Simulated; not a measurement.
**C2H5AlBClO: molecular dynamics (part 1 of 3)**

The run: molecular dynamics of C2H5AlBClO. Method and program: RKS PBE0/def2-SVP.

It belongs to a series of runs on one base structure; here: dynamics from the highest image of the converged band. Figures and captions count atoms from 1; the log counts them from 0 in places.

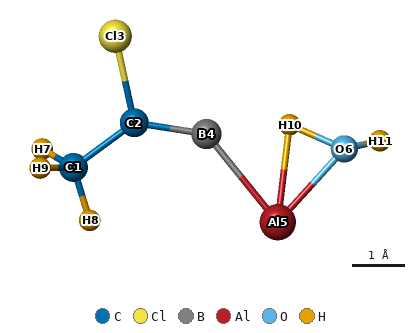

*The input geometry (ball-and-stick view, seen on its broad side; atoms are numbered from 1 in the order of the input). Sticks mark near contacts.*

Results in brief

```csv
quantity,value
outcome,finished
mean temperature over the second half,271 K
trajectory,"200 steps, 100 fs"
ensemble,nve
temperature in the input,300.0 K
time step,0.5 fs
potential energy (last step),−23972.7328 eV
mean-field energy (last step),−23972.7328 eV
largest force (length of the vector) (last step),2.961 eV/Å
hardware,"2 threads of Intel Xeon (Granite Rapids), 16 GiB of memory available, shared host"
wall time,6.5 min (CPU time 13 min)
peak memory,0.29 GiB
```

Notes

So short a trajectory is not equilibrated.

Input file
```yaml
crystal:
  periodic: [false, false, false]
  atoms:
    - { symbol: C, position_ang: [1.348205, -1.436861, -0.83343] }
    - { symbol: C, position_ang: [0.886927, -0.521509, 0.242369] }
    - { symbol: Cl, position_ang: [1.904169, -0.493756, 1.687774] }
    - { symbol: B, position_ang: [-0.215327, 0.36992, 0.375541] }
    - { symbol: Al, position_ang: [-1.655768, 1.400501, -0.952604] }
    - { symbol: O, position_ang: [-2.187911, 2.185937, 0.728221] }
    - { symbol: H, position_ang: [1.374432, -2.482378, -0.481829] }
    - { symbol: H, position_ang: [0.675139, -1.379981, -1.701623] }
    - { symbol: H, position_ang: [2.368054, -1.175813, -1.16415] }
    - { symbol: H, position_ang: [-1.387227, 1.344689, 0.95503] }
    - { symbol: H, position_ang: [-3.045493, 2.132153, 1.165] }
basis:
  gaussian: { orbitals: def2-SVP }
hamiltonian:
  xc: pbe0
md:
  timestep: 0.5
  n_steps: 200
  ensemble: nve
  temperature: 300.0
  initial_velocities: maxwell_boltzmann
  seed: 9892
```

Run as:
```bash
dft run input.yaml --threads 2 --pin off --max-ram 3072MiB --backend cpu --events-out ev --progress --plain --runs-dir out
```

What the program printed
```
Engine: dft, x86_64-unknown-linux-gnu
Functional definition: PBE0
  parameter a = 0.25
  parameter kappa = 0.804
  parameter beta = 0.06672455060314922
  exchange = (1 - a)*pbe_x(kappa = kappa, mu = beta*pi^2/3) + a*exact_x
  correlation = pbe_c(beta = beta)
1259 factors; integrals over basis functions are off by at most 2.9e-4 eV
mean field evaluation 1: about -23960.7980 eV, gradient 6.6e1 eV
mean field evaluation 2: about -23892.4553 eV, gradient 1.4e2 eV
mean field evaluation 4: about -23971.3041 eV, gradient 2.1e1 eV
mean field evaluation 8: about -23972.7757 eV, gradient 3.4e-1 eV
mean field evaluation 16: about -23972.8099 eV, gradient 1.8e-4 eV
mean field -23972.80986194 eV, -880.9845130720 hartree, gradient 5.0e-6 eV, S^2 0.000000; 0 other end points of the search recorded, 0 dependent functions left out
the calculation of the forces begins
reference -23972.80989214 eV, -880.9845141819 hartree; 30, 30 occupied and 87, 87 virtual orbitals, 1259 factors
md step     0: t =     0.00 fs  T =   300.0 K  F+E_penalty+E_count = -23972.80986194 eV  E_kin = 0.349002 eV  conserved = -23972.46085994 eV  (34 SCF iters)
these checks for a lower state are left out or cut short: starts, cluster_reference, orbital_swaps, neighbouring_geometries, increment
1259 factors; integrals over basis functions are off by at most 2.9e-4 eV
mean field -23972.80478798 eV, -880.9843266076 hartree, gradient 1.1e-5 eV, S^2 0.000000; 0 other end points of the search recorded, 0 dependent functions left out
the calculation of the forces begins
reference -23972.80481819 eV, -880.9843277177 hartree; 30, 30 occupied and 87, 87 virtual orbitals, 1259 factors
md step     1: t =     0.50 fs  T =   295.7 K  F+E_penalty+E_count = -23972.80478798 eV  E_kin = 0.344026 eV  conserved = -23972.46076210 eV  (36 SCF iters)
[... from here on the SCF iterations and repeated set-up lines of each step are left out, up to the last step ...]
md step     2: t =     1.00 fs  T =   284.3 K  F+E_penalty+E_count = -23972.79126836 eV  E_kin = 0.330769 eV  conserved = -23972.46049893 eV  (36 SCF iters)
md step     3: t =     1.50 fs  T =   269.4 K  F+E_penalty+E_count = -23972.77358112 eV  E_kin = 0.313374 eV  conserved = -23972.46020706 eV  (35 SCF iters)
md step     4: t =     2.00 fs  T =   254.9 K  F+E_penalty+E_count = -23972.75656496 eV  E_kin = 0.296563 eV  conserved = -23972.46000224 eV  (34 SCF iters)
md step     5: t =     2.50 fs  T =   244.0 K  F+E_penalty+E_count = -23972.74375625 eV  E_kin = 0.283804 eV  conserved = -23972.45995259 eV  (35 SCF iters)
md step     6: t =     3.00 fs  T =   237.4 K  F+E_penalty+E_count = -23972.73627021 eV  E_kin = 0.276202 eV  conserved = -23972.46006799 eV  (35 SCF iters)
md step     7: t =     3.50 fs  T =   234.1 K  F+E_penalty+E_count = -23972.73262750 eV  E_kin = 0.272331 eV  conserved = -23972.46029632 eV  (36 SCF iters)
md step     8: t =     4.00 fs  T =   231.3 K  F+E_penalty+E_count = -23972.72958689 eV  E_kin = 0.269058 eV  conserved = -23972.46052909 eV  (35 SCF iters)
md step     9: t =     4.50 fs  T =   226.3 K  F+E_penalty+E_count = -23972.72385913 eV  E_kin = 0.263229 eV  conserved = -23972.46063059 eV  (35 SCF iters)
md step    10: t =     5.00 fs  T =   218.1 K  F+E_penalty+E_count = -23972.71419865 eV  E_kin = 0.253697 eV  conserved = -23972.46050173 eV  (35 SCF iters)
md step    11: t =     5.50 fs  T =   208.6 K  F+E_penalty+E_count = -23972.70284262 eV  E_kin = 0.242673 eV  conserved = -23972.46016923 eV  (34 SCF iters)
md step    12: t =     6.00 fs  T =   202.2 K  F+E_penalty+E_count = -23972.69500143 eV  E_kin = 0.235177 eV  conserved = -23972.45982428 eV  (35 SCF iters)
md step    13: t =     6.50 fs  T =   203.0 K  F+E_penalty+E_count = -23972.69592820 eV  E_kin = 0.236205 eV  conserved = -23972.45972303 eV  (36 SCF iters)
md step    14: t =     7.00 fs  T =   212.4 K  F+E_penalty+E_count = -23972.70711581 eV  E_kin = 0.247134 eV  conserved = -23972.45998172 eV  (36 SCF iters)
md step    15: t =     7.50 fs  T =   227.1 K  F+E_penalty+E_count = -23972.72460563 eV  E_kin = 0.264144 eV  conserved = -23972.46046139 eV  (36 SCF iters)
md step    16: t =     8.00 fs  T =   240.8 K  F+E_penalty+E_count = -23972.74103065 eV  E_kin = 0.280148 eV  conserved = -23972.46088239 eV  (36 SCF iters)
md step    17: t =     8.50 fs  T =   248.2 K  F+E_penalty+E_count = -23972.74978016 eV  E_kin = 0.288740 eV  conserved = -23972.46104013 eV  (36 SCF iters)
md step    18: t =     9.00 fs  T =   246.9 K  F+E_penalty+E_count = -23972.74817280 eV  E_kin = 0.287264 eV  conserved = -23972.46090884 eV  (36 SCF iters)
md step    19: t =     9.50 fs  T =   238.5 K  F+E_penalty+E_count = -23972.73800445 eV  E_kin = 0.277410 eV  conserved = -23972.46059485 eV  (35 SCF iters)
md step    20: t =    10.00 fs  T =   226.8 K  F+E_penalty+E_count = -23972.72402973 eV  E_kin = 0.263791 eV  conserved = -23972.46023881 eV  (37 SCF iters)
md step    21: t =    10.50 fs  T =   216.5 K  F+E_penalty+E_count = -23972.71179270 eV  E_kin = 0.251840 eV  conserved = -23972.45995227 eV  (37 SCF iters)
md step    22: t =    11.00 fs  T =   211.5 K  F+E_penalty+E_count = -23972.70582054 eV  E_kin = 0.246020 eV  conserved = -23972.45980046 eV  (29 SCF iters)
md step    23: t =    11.50 fs  T =   213.8 K  F+E_penalty+E_count = -23972.70852698 eV  E_kin = 0.248720 eV  conserved = -23972.45980743 eV  (28 SCF iters)
md step    24: t =    12.00 fs  T =   223.4 K  F+E_penalty+E_count = -23972.71980657 eV  E_kin = 0.259847 eV  conserved = -23972.45995963 eV  (36 SCF iters)
md step    25: t =    12.50 fs  T =   238.2 K  F+E_penalty+E_count = -23972.73726432 eV  E_kin = 0.277058 eV  conserved = -23972.46020616 eV  (35 SCF iters)
md step    26: t =    13.00 fs  T =   255.0 K  F+E_penalty+E_count = -23972.75706920 eV  E_kin = 0.296607 eV  conserved = -23972.46046205 eV  (36 SCF iters)
md step    27: t =    13.50 fs  T =   270.5 K  F+E_penalty+E_count = -23972.77531646 eV  E_kin = 0.314678 eV  conserved = -23972.46063853 eV  (36 SCF iters)
md step    28: t =    14.00 fs  T =   282.5 K  F+E_penalty+E_count = -23972.78938813 eV  E_kin = 0.328685 eV  conserved = -23972.46070331 eV  (36 SCF iters)
md step    29: t =    14.50 fs  T =   290.3 K  F+E_penalty+E_count = -23972.79842410 eV  E_kin = 0.337706 eV  conserved = -23972.46071850 eV  (36 SCF iters)
md step    30: t =    15.00 fs  T =   293.7 K  F+E_penalty+E_count = -23972.80242264 eV  E_kin = 0.341645 eV  conserved = -23972.46077764 eV  (36 SCF iters)
md step    31: t =    15.50 fs  T =   292.3 K  F+E_penalty+E_count = -23972.80094800 eV  E_kin = 0.340085 eV  conserved = -23972.46086265 eV  (35 SCF iters)
md step    32: t =    16.00 fs  T =   285.9 K  F+E_penalty+E_count = -23972.79341366 eV  E_kin = 0.332602 eV  conserved = -23972.46081203 eV  (35 SCF iters)
md step    33: t =    16.50 fs  T =   275.7 K  F+E_penalty+E_count = -23972.78126280 eV  E_kin = 0.320745 eV  conserved = -23972.46051792 eV  (35 SCF iters)
md step    34: t =    17.00 fs  T =   265.7 K  F+E_penalty+E_count = -23972.76928876 eV  E_kin = 0.309157 eV  conserved = -23972.46013134 eV  (36 SCF iters)
md step    35: t =    17.50 fs  T =   260.8 K  F+E_penalty+E_count = -23972.76337062 eV  E_kin = 0.303414 eV  conserved = -23972.45995647 eV  (35 SCF iters)
md step    36: t =    18.00 fs  T =   263.1 K  F+E_penalty+E_count = -23972.76615049 eV  E_kin = 0.306024 eV  conserved = -23972.46012607 eV  (35 SCF iters)
md step    37: t =    18.50 fs  T =   270.5 K  F+E_penalty+E_count = -23972.77510963 eV  E_kin = 0.314630 eV  conserved = -23972.46047918 eV  (35 SCF iters)
md step    38: t =    19.00 fs  T =   278.5 K  F+E_penalty+E_count = -23972.78479615 eV  E_kin = 0.324032 eV  conserved = -23972.46076431 eV  (35 SCF iters)
md step    39: t =    19.50 fs  T =   283.4 K  F+E_penalty+E_count = -23972.79049915 eV  E_kin = 0.329634 eV  conserved = -23972.46086468 eV  (35 SCF iters)
md step    40: t =    20.00 fs  T =   283.1 K  F+E_penalty+E_count = -23972.79015643 eV  E_kin = 0.329338 eV  conserved = -23972.46081867 eV  (34 SCF iters)
md step    41: t =    20.50 fs  T =   277.9 K  F+E_penalty+E_count = -23972.78401748 eV  E_kin = 0.323309 eV  conserved = -23972.46070844 eV  (35 SCF iters)
md step    42: t =    21.00 fs  T =   269.0 K  F+E_penalty+E_count = -23972.77355934 eV  E_kin = 0.312993 eV  conserved = -23972.46056609 eV  (35 SCF iters)
md step    43: t =    21.50 fs  T =   258.4 K  F+E_penalty+E_count = -23972.76101614 eV  E_kin = 0.300652 eV  conserved = -23972.46036381 eV  (35 SCF iters)
md step    44: t =    22.00 fs  T =   249.0 K  F+E_penalty+E_count = -23972.74970711 eV  E_kin = 0.289633 eV  conserved = -23972.46007427 eV  (35 SCF iters)
md step    45: t =    22.50 fs  T =   244.6 K  F+E_penalty+E_count = -23972.74428254 eV  E_kin = 0.284524 eV  conserved = -23972.45975806 eV  (35 SCF iters)
md step    46: t =    23.00 fs  T =   249.3 K  F+E_penalty+E_count = -23972.74964166 eV  E_kin = 0.290040 eV  conserved = -23972.45960209 eV  (35 SCF iters)
md step    47: t =    23.50 fs  T =   265.0 K  F+E_penalty+E_count = -23972.76807328 eV  E_kin = 0.308243 eV  conserved = -23972.45983075 eV  (35 SCF iters)
md step    48: t =    24.00 fs  T =   288.4 K  F+E_penalty+E_count = -23972.79602940 eV  E_kin = 0.335522 eV  conserved = -23972.46050771 eV  (35 SCF iters)
md step    49: t =    24.50 fs  T =   311.2 K  F+E_penalty+E_count = -23972.82344915 eV  E_kin = 0.362074 eV  conserved = -23972.46137561 eV  (35 SCF iters)
md step    50: t =    25.00 fs  T =   323.2 K  F+E_penalty+E_count = -23972.83787241 eV  E_kin = 0.375974 eV  conserved = -23972.46189863 eV  (35 SCF iters)
md step    51: t =    25.50 fs  T =   318.8 K  F+E_penalty+E_count = -23972.83247065 eV  E_kin = 0.370891 eV  conserved = -23972.46157965 eV  (35 SCF iters)
md step    52: t =    26.00 fs  T =   303.1 K  F+E_penalty+E_count = -23972.81304715 eV  E_kin = 0.352588 eV  conserved = -23972.46045870 eV  (35 SCF iters)
md step    53: t =    26.50 fs  T =   290.1 K  F+E_penalty+E_count = -23972.79680625 eV  E_kin = 0.337454 eV  conserved = -23972.45935268 eV  (35 SCF iters)
md step    54: t =    27.00 fs  T =   293.1 K  F+E_penalty+E_count = -23972.80017355 eV  E_kin = 0.340934 eV  conserved = -23972.45923908 eV  (35 SCF iters)
md step    55: t =    27.50 fs  T =   313.5 K  F+E_penalty+E_count = -23972.82487640 eV  E_kin = 0.364664 eV  conserved = -23972.46021198 eV  (35 SCF iters)
md step    56: t =    28.00 fs  T =   339.7 K  F+E_penalty+E_count = -23972.85658068 eV  E_kin = 0.395167 eV  conserved = -23972.46141359 eV  (35 SCF iters)
md step    57: t =    28.50 fs  T =   356.7 K  F+E_penalty+E_count = -23972.87703359 eV  E_kin = 0.415019 eV  conserved = -23972.46201436 eV  (35 SCF iters)
md step    58: t =    29.00 fs  T =   356.4 K  F+E_penalty+E_count = -23972.87641766 eV  E_kin = 0.414570 eV  conserved = -23972.46184789 eV  (36 SCF iters)
md step    59: t =    29.50 fs  T =   339.8 K  F+E_penalty+E_count = -23972.85653021 eV  E_kin = 0.395320 eV  conserved = -23972.46120984 eV  (35 SCF iters)
md step    60: t =    30.00 fs  T =   314.9 K  F+E_penalty+E_count = -23972.82684141 eV  E_kin = 0.366391 eV  conserved = -23972.46045056 eV  (33 SCF iters)
md step    61: t =    30.50 fs  T =   291.7 K  F+E_penalty+E_count = -23972.79915781 eV  E_kin = 0.339351 eV  conserved = -23972.45980689 eV  (35 SCF iters)
md step    62: t =    31.00 fs  T =   278.7 K  F+E_penalty+E_count = -23972.78368124 eV  E_kin = 0.324251 eV  conserved = -23972.45943057 eV  (35 SCF iters)
md step    63: t =    31.50 fs  T =   281.0 K  F+E_penalty+E_count = -23972.78635902 eV  E_kin = 0.326918 eV  conserved = -23972.45944124 eV  (35 SCF iters)
md step    64: t =    32.00 fs  T =   298.3 K  F+E_penalty+E_count = -23972.80692952 eV  E_kin = 0.347025 eV  conserved = -23972.45990413 eV  (35 SCF iters)
md step    65: t =    32.50 fs  T =   324.3 K  F+E_penalty+E_count = -23972.83803984 eV  E_kin = 0.377291 eV  conserved = -23972.46074852 eV  (35 SCF iters)
md step    66: t =    33.00 fs  T =   348.1 K  F+E_penalty+E_count = -23972.86662038 eV  E_kin = 0.404922 eV  conserved = -23972.46169808 eV  (35 SCF iters)
md step    67: t =    33.50 fs  T =   357.8 K  F+E_penalty+E_count = -23972.87846753 eV  E_kin = 0.416187 eV  conserved = -23972.46228021 eV  (35 SCF iters)
md step    68: t =    34.00 fs  T =   347.0 K  F+E_penalty+E_count = -23972.86564020 eV  E_kin = 0.403638 eV  conserved = -23972.46200192 eV  (35 SCF iters)
md step    69: t =    34.50 fs  T =   320.5 K  F+E_penalty+E_count = -23972.83364091 eV  E_kin = 0.372875 eV  conserved = -23972.46076624 eV  (34 SCF iters)
md step    70: t =    35.00 fs  T =   294.7 K  F+E_penalty+E_count = -23972.80207475 eV  E_kin = 0.342792 eV  conserved = -23972.45928242 eV  (35 SCF iters)
md step    71: t =    35.50 fs  T =   287.8 K  F+E_penalty+E_count = -23972.79352211 eV  E_kin = 0.334792 eV  conserved = -23972.45873022 eV  (35 SCF iters)
md step    72: t =    36.00 fs  T =   306.7 K  F+E_penalty+E_count = -23972.81632599 eV  E_kin = 0.356740 eV  conserved = -23972.45958613 eV  (35 SCF iters)
md step    73: t =    36.50 fs  T =   341.0 K  F+E_penalty+E_count = -23972.85774665 eV  E_kin = 0.396665 eV  conserved = -23972.46108208 eV  (35 SCF iters)
md step    74: t =    37.00 fs  T =   371.9 K  F+E_penalty+E_count = -23972.89481688 eV  E_kin = 0.432700 eV  conserved = -23972.46211674 eV  (35 SCF iters)
md step    75: t =    37.50 fs  T =   385.4 K  F+E_penalty+E_count = -23972.91061259 eV  E_kin = 0.448366 eV  conserved = -23972.46224625 eV  (35 SCF iters)
md step    76: t =    38.00 fs  T =   378.2 K  F+E_penalty+E_count = -23972.90169806 eV  E_kin = 0.440010 eV  conserved = -23972.46168786 eV  (35 SCF iters)
md step    77: t =    38.50 fs  T =   356.6 K  F+E_penalty+E_count = -23972.87564513 eV  E_kin = 0.414797 eV  conserved = -23972.46084770 eV  (35 SCF iters)
md step    78: t =    39.00 fs  T =   330.9 K  F+E_penalty+E_count = -23972.84500802 eV  E_kin = 0.384964 eV  conserved = -23972.46004416 eV  (35 SCF iters)
md step    79: t =    39.50 fs  T =   311.7 K  F+E_penalty+E_count = -23972.82213960 eV  E_kin = 0.362648 eV  conserved = -23972.45949169 eV  (32 SCF iters)
md step    80: t =    40.00 fs  T =   306.2 K  F+E_penalty+E_count = -23972.81552724 eV  E_kin = 0.356173 eV  conserved = -23972.45935376 eV  (35 SCF iters)
md step    81: t =    40.50 fs  T =   315.8 K  F+E_penalty+E_count = -23972.82711630 eV  E_kin = 0.367385 eV  conserved = -23972.45973148 eV  (35 SCF iters)
md step    82: t =    41.00 fs  T =   335.5 K  F+E_penalty+E_count = -23972.85086180 eV  E_kin = 0.390281 eV  conserved = -23972.46058064 eV  (35 SCF iters)
md step    83: t =    41.50 fs  T =   354.2 K  F+E_penalty+E_count = -23972.87371218 eV  E_kin = 0.412089 eV  conserved = -23972.46162326 eV  (35 SCF iters)
md step    84: t =    42.00 fs  T =   359.2 K  F+E_penalty+E_count = -23972.88024386 eV  E_kin = 0.417911 eV  conserved = -23972.46233325 eV  (34 SCF iters)
md step    85: t =    42.50 fs  T =   342.8 K  F+E_penalty+E_count = -23972.86087868 eV  E_kin = 0.398764 eV  conserved = -23972.46211431 eV  (34 SCF iters)
```
